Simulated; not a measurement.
Run report: ScZn, single-point calculation

ScZn (2 atoms in the cell), computed with DFT, r2SCAN, plane waves, PAW, no spin polarisation.

The structure was built on a prototype by a generator; it need not be a known phase. Figures and captions count atoms from 1; the log counts them from 0 in places.

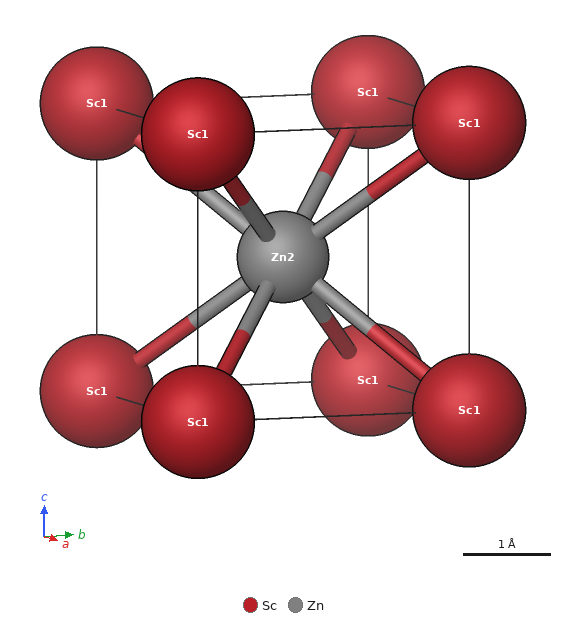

Figure 1. The structure (ball-and-stick view of the cell of the calculation, seen slightly off an axis; atoms are numbered from 1 in the order of the input). An atom can appear more than once, as a periodic image. Near neighbours in the periodic cell (some may lie outside the picture): Sc has 8 Zn at 2.90 Å; Zn has 8 Sc at 2.90 Å.

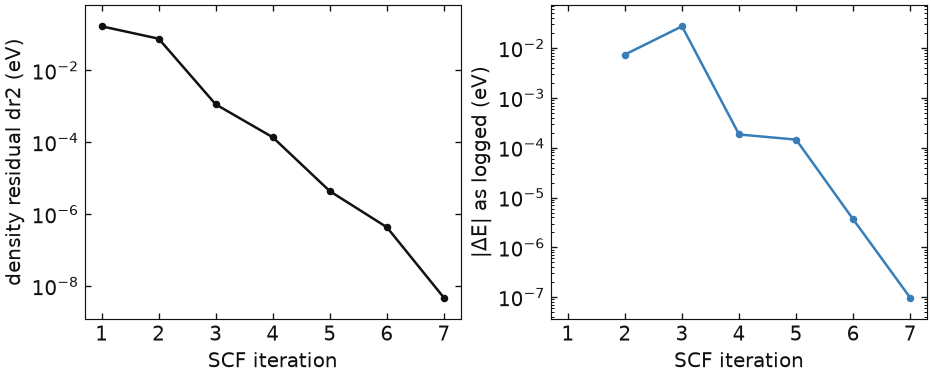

Figure 2. Convergence of the self-consistent field: density residual dr2 and size of the energy change against the SCF iteration. The residual falls at every step.

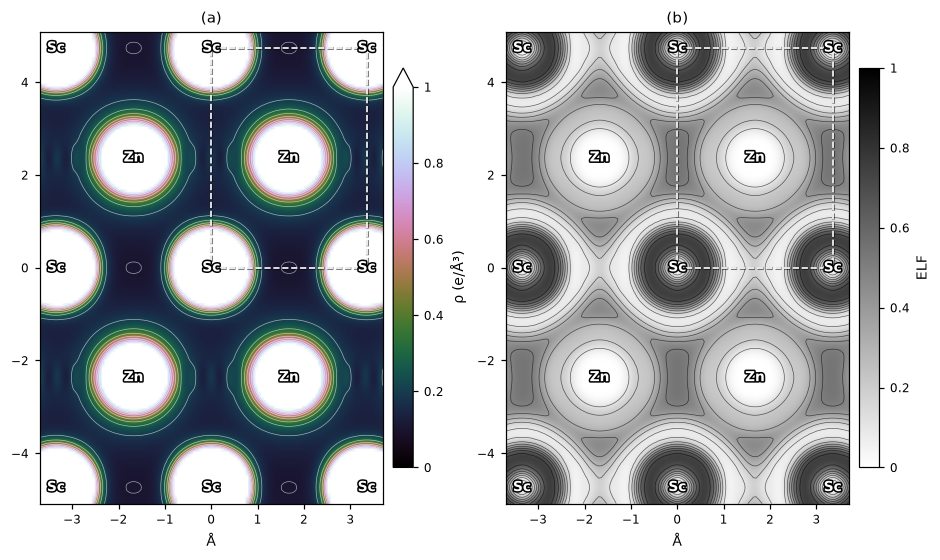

Figure 3. (a) valence charge density (pseudo); (b) ELF on the (011̄) plane of the conventional cell. Atoms in the plane: Sc and Zn. Sc–Zn (2.90 Å): ρ is about 0.17 e/Å³ halfway; the ELF is about 0.25 at the midpoint; no shared electron pair. Away from the nuclei the density in this plane falls to 0.1 e/Å³ at its lowest. The strong features right at Sc lie inside the PAW spheres (semicore, d or f shells) and say nothing about bonding. The fields are those of the smooth PAW valence density.

These pictures come from the run below.

## The input
```yaml
crystal:
  lattice:
    - [3.3500007426, 0.0, 0.0]
    - [0.0, 3.3500007426, 0.0]
    - [0.0, 0.0, 3.3500007426]
  atoms:
    - { symbol: Sc, position: [0.0, 0.0, 0.0] }
    - { symbol: Zn, position: [0.5, 0.5, 0.5] }
basis:
  ecutwfc: 420
  ecutrho_ratio: 4
kpoints:
  mp_grid: { grid: [10, 10, 10] }
hamiltonian:
  xc: r2scan
scf:
  occupations: { method: fermi_dirac, width: 0.025 }
output:
  forces: true
  stress: true
  write_density: true
  write_potential: true
  elf: true
  volumetric_format: npy
```

Run as:
```bash
dft run input.yaml --threads 4 --pin off --max-ram 9216MiB --backend cpu --events-out ev --progress --plain --runs-dir out
```

## What the program printed
```
Warning: basis.ecutwfc = 420 eV is below the records' recommended 500 eV, and the density's cutoff is lower with it unless basis.ecutrho_ratio is high enough to keep the records' density cutoff: compare with a run at a higher cutoff
Warning: basis.ecutrho_ratio = 4 (ecutrho = 1680 eV) is below the records' recommended 2000 eV
Engine: dft, aarch64-unknown-linux-gnu
Pseudopotentials: kind: paw
Pseudopotential: Sc, paw, valence charge 11, recommended cutoff 500 eV (meta_gga), Sc.paw
Pseudopotential: Zn, paw, valence charge 12, recommended cutoff 500 eV (meta_gga), Zn.paw
Functional definition: r2SCAN
  parameter k0 = 0.174
  parameter k1 = 0.065
  parameter a1 = 4.9479
  exchange = r2scan_x(k0 = k0, k1 = k1, a1 = a1)
  correlation = r2scan_c
Crystal: 2 atoms, lattice volume = 37.595 Å³
Basis set: ecut = 420 eV, 739 PW (Γ), exchange–correlation on 96×96×96 points (64 copies of the dense FFT grid, shifted against one another)
Bands: 16, of which v1, the nominal top of the filled ones, is band 12 counted from 1 (11 counted from 0)
Symmetry: 48 space group operations
Space group: Pm-3m (ITA 221), of the structure as read, at distance tolerance 3.4e-5 Å
k-points: 56 of 1000
Non-local potential: Sc, projectors of the file, l = 0: 3, l = 1: 2, l = 2: 3, l = 3: 1
Non-local potential: Zn, projectors of the file, l = 0: 2, l = 1: 2, l = 2: 3, l = 3: 1
PAW form: soft (Blöchl's): semilocal exchange-correlation on the pseudo side does not see the compensation charge
PAW frozen core: Sc, regenerated for the run's functional (the file was generated under x = pbe(κ = 0.804, μ = 0.2195149727645171), c = pbe(β = 0.06672455060314922))
PAW frozen core: Zn, regenerated for the run's functional (the file was generated under x = pbe(κ = 0.804, μ = 0.2195149727645171), c = pbe(β = 0.06672455060314922))
PAW one-centre angular grid: Sc, 590 points (default); XC on 160 Gauss nodes
PAW one-centre angular grid: Zn, 590 points (default); XC on 261 of its mesh's 2673 points in the sphere
Initial density: superposition of atomic densities (neutral atoms: chi_scale 0, normalization atom), corrected by the library's trained network
Initial wavefunctions: pseudopotential atomic-orbital guess
Functional: x = r2scan, c = r2scan; τ floored in thin density (d = 2e-4 eV/Å³)
SCF iter   1: F=—  HF=-5467.105595 eV  |F-HF|=—  |Δ(HF+E_count)|=         —  Δρ=2.03e-2  dr2=1.68e-1  dr2_τ=4.22e-3  ethr=1.77e-3  ⟨swp⟩=5.3  Hψ=4476  notcnv=0
preconditioner: auto → none  [insulator: Δε(μ)=0.065 eV  Ē_g=8.612 eV  σ=0.025 eV  W_gap=0.56  n_scr=6 (ndim 8)  ℏωp=23.5 eV  f_vac=0.000  D(μ)=1.00/eV (n_scr^D=6)  ε∞_Penn≈8.4]
SCF iter   2: F=—  HF=-5467.112972 eV  |F-HF|=—  |Δ(HF+E_count)|=   7.38e-3  Δρ=1.44e-2  dr2=7.60e-2  dr2_τ=3.60e-3  ethr=7.32e-4  ⟨swp⟩=2.1  Hψ=2038  notcnv=0  defer=2
SCF iter   3: F=—  HF=-5467.085759 eV  |F-HF|=—  |Δ(HF+E_count)|=   2.72e-2  Δρ=2.55e-3  dr2=1.13e-3  dr2_τ=7.42e-5  ethr=3.30e-4  ⟨swp⟩=2.0  Hψ=2010  notcnv=0
SCF iter   4: F=—  HF=-5467.085943 eV  |F-HF|=—  |Δ(HF+E_count)|=   1.84e-4  Δρ=1.00e-3  dr2=1.37e-4  dr2_τ=2.14e-5  ethr=4.93e-6  ⟨swp⟩=2.3  Hψ=1302  notcnv=0
SCF iter   5: F=—  HF=-5467.086088 eV  |F-HF|=—  |Δ(HF+E_count)|=   1.45e-4  Δρ=8.79e-5  dr2=4.34e-6  dr2_τ=2.58e-7  ethr=5.94e-7  ⟨swp⟩=2.0  Hψ=1464  notcnv=0
SCF iter   6: F=—  HF=-5467.086092 eV  |F-HF|=—  |Δ(HF+E_count)|=   3.65e-6  Δρ=2.80e-5  dr2=4.30e-7  dr2_τ=1.07e-8  ethr=1.88e-8  ⟨swp⟩=2.0  Hψ=1326  notcnv=0
SCF iter   7: F=-5467.086092 eV  HF=-5467.086092 eV  |F-HF|=1.73e-9  |Δ(HF+E_count)|=   9.74e-8  Δρ=4.05e-6  dr2=4.69e-9  dr2_τ=1.36e-10  ethr=4.35e-10  ⟨swp⟩=8.1  Hψ=5665  notcnv=0
SCF 1 converged in 7 iterations: F = -5467.086092 eV  dr2 = 4.69e-9
  greatest PAW one-centre occupation: 0.998 electrons in one spin orbital (limit 2), on the Sc atom at site 0 (counted from 0), in its partial waves of l = 0
SCF converged after 7 iterations
Free energy (F): -5467.086092 eV
Harris-Foulkes:  -5467.086092 eV  (|F-HF|=1.73e-9)
Internal energy: -5467.083590 eV  (E = F + TS)
E sigma→0 (E₀):  -5467.084841 eV
Entropy (-TS):   -0.002501 eV (-1.251 meV/atom)
Fermi energy:    10.539810 eV
--- Per-component energies (eV) ---
  E_band       = -124.588400
  E_kinetic    = 391.395347
  E_local      = -2388.991463  (includes V_loc(G=0)·N_el)
  E_nonlocal   = 691.158814
  E_hartree    = 943.145106
  E_xc         = -225.757236
  E_vxc        = -197.950967  (∫ρ·V_xc dr)
  E_paw        = -2806.654126  (= ΣΔE_a)
  E_vpaw       = -519.238204  (= ΣTr[D̂ρ^β])
  E_aug_tail   = -0.000373  (compensation charges beyond the density's cutoff)
  E_vtau       = 12.748800  (kinetic-family band-sum trace: ∫τ·v_τ [+ j·A + Jᵃ·Aᵃ] dr)
  E_ewald      = -2070.958548
  E_core_change = -0.421111  (= ΣΔE_core)
  E_smearing   = -0.002501  (= −TS)
  E_closure    = -0.000000  (closes the sum)
  Σ components = -5467.086092   (vs F -5467.086092, Δ=0.00e0)
--- Forces (eV/Å), atoms counted from 1 ---
  atom   1  Sc    -0.00000000    -0.00000000    -0.00000000
  atom   2  Zn     0.00000000    -0.00000000     0.00000000
  max |Σ_I F_I| component: 5.21e-29 eV/Å
--- Stress (GPa, compression-positive) ---
       -1.348115       0.000000       0.000000
        0.000000      -1.348115       0.000000
        0.000000       0.000000      -1.348115
  P = ⅓ Tr σ = -1.3481 GPa (-13.481 kbar)
--- Band table (eV; the first three rows and the last of 56) ---
  k-point 0: bands = ["-41.3916", "-18.9417", "-18.9417", "-18.9417", "2.4326", "3.1018", "3.1018", "3.4339", "3.4339", "3.4339", "10.6998", "10.6998", "13.6177", "13.6177", "13.6177", "16.1338"]
  k-point 1: bands = ["-41.3902", "-18.9592", "-18.9403", "-18.9403", "2.5868", "3.1106", "3.1274", "3.4267", "3.4267", "3.4365", "10.6181", "10.7277", "13.3212", "13.3212", "13.6204", "15.4786"]
  k-point 2: bands = ["-41.3863", "-19.0046", "-18.9364", "-18.9364", "2.9859", "3.1337", "3.2527", "3.4081", "3.4081", "3.4436", "10.1748", "10.8037", "12.7701", "12.7701", "13.6274", "14.5515"]
  k-point 55: bands = ["-41.3472", "-19.0725", "-19.0725", "-19.0725", "3.2122", "3.2122", "3.2122", "3.6015", "3.6015", "8.7201", "8.7201", "8.7201", "11.4339", "14.4095", "14.4095", "15.7053"]
```

## File rho_z.tsv
```
# z_ang	rho[e/angstrom^3]
# format = dft-planar-average/11
# lattice	3.350000743	0.000000000	0.000000000
# lattice	0.000000000	3.350000743	0.000000000
# lattice	0.000000000	0.000000000	3.350000743
# sites	2
# site	21	0.000000000	0.000000000	0.000000000
# site	30	1.675000371	1.675000371	1.675000371
0.000000	8.711178e-1
0.139583	8.339177e-1
0.279167	7.244012e-1
0.418750	5.635053e-1
0.558333	4.002963e-1
0.697917	2.847975e-1
0.837500	2.364158e-1
0.977084	2.469225e-1
1.116667	3.135639e-1
1.256250	4.798251e-1
1.395834	8.175836e-1
1.535417	1.261694e0
1.675000	1.485684e0
1.814584	1.261694e0
1.954167	8.175836e-1
2.093750	4.798251e-1
2.233334	3.135639e-1
2.372917	2.469225e-1
2.512501	2.364158e-1
2.652084	2.847975e-1
2.791667	4.002963e-1
2.931251	5.635053e-1
3.070834	7.244012e-1
3.210417	8.339177e-1
```

## File v_z.tsv
```
# z_ang	v_es[eV]	v_tot[eV]
# format = dft-planar-average/11
# xc	r2scan
# density_cutoff_ev	1680
# datasets	Sc=:simpson_from_first_knot:soft:shift=0	Zn=:simpson_from_first_knot:soft:shift=0
# lattice	3.350000743	0.000000000	0.000000000
# lattice	0.000000000	3.350000743	0.000000000
# lattice	0.000000000	0.000000000	3.350000743
# sites	2
# site	21	0.000000000	0.000000000	0.000000000
# site	30	1.675000371	1.675000371	1.675000371
0.000000	-3.817960e-1	-1.212276e1
0.139583	8.652584e-2	-1.162364e1
0.279167	1.370399e0	-1.014700e1
0.418750	3.136309e0	-8.046811e0
0.558333	4.970918e0	-5.802554e0
0.697917	6.433901e0	-3.922129e0
0.837500	7.049930e0	-2.977185e0
0.977084	6.893844e0	-3.292715e0
1.116667	6.308402e0	-4.463570e0
1.256250	5.513318e0	-5.891833e0
1.395834	4.748793e0	-7.307097e0
1.535417	4.205392e0	-8.264043e0
1.675000	4.013099e0	-8.575167e0
1.814584	4.205392e0	-8.264043e0
1.954167	4.748793e0	-7.307097e0
2.093750	5.513318e0	-5.891833e0
2.233334	6.308402e0	-4.463570e0
2.372917	6.893844e0	-3.292715e0
2.512501	7.049930e0	-2.977185e0
2.652084	6.433901e0	-3.922129e0
2.791667	4.970918e0	-5.802554e0
2.931251	3.136309e0	-8.046811e0
3.070834	1.370399e0	-1.014700e1
3.210417	8.652584e-2	-1.162364e1
```

## Summary

- outcome: converged
- space group (tolerance 0.01 Å): Pm-3m (221)
- electrons treated: 23
- free energy: −5467.0861 eV
- Fermi energy: 10.540 eV
- pressure: −1.35 GPa
- largest force (length of the vector): under 0.001 eV/Å
- hardware: 4 threads of Arm Neoverse V1, 24 GiB of memory available, shared host
- wall time: 1.6 s (CPU time 5.6 s)
- peak memory: 0.4 GiB

Settings chosen away from the usual ones: hamiltonian.xc = "r2scan", scf.occupations.method = "fermi_dirac", scf.occupations.width = 0.025. Warnings of the run: the cutoff is below the recommended one.
